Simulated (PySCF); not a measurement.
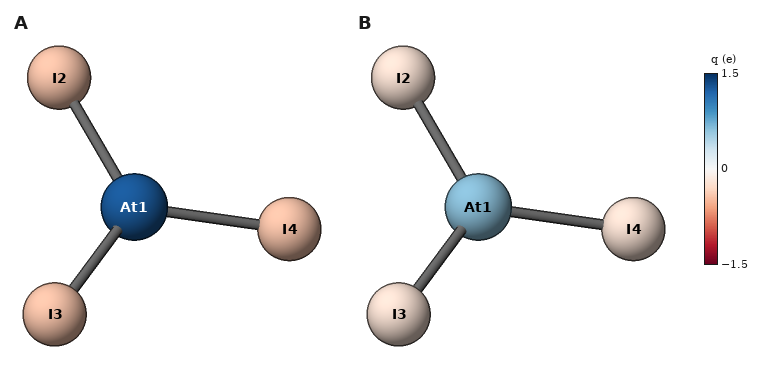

Atomic charges of one calculation by 2 schemes, on one colour scale. Computed geometry: PBE0/def2-TZVP with core potentials optimisation. Computed with PBE0/def2-TZVP, core potentials on At, I (PySCF 2.14.0).

> The schemes are Mulliken, atomic polar tensor. Which panel shows which?

A atomic polar tensor, B Mulliken.

List the charges (e), one line for each set of equivalent atoms.

```json
{"atom": "At1", "atomic polar tensor": "1.25", "Mulliken": "0.61"}
{"atom": "I2, I3, I4", "atomic polar tensor": "−0.42", "Mulliken": "−0.20"}
```

Its softest mode lies under 30 cm⁻¹, so another, bent or twisted shape can't be ruled out.

Timing: the PySCF run behind this (4 atoms in its input) took 1.8 min of wall time on 8 threads (processor not recorded).
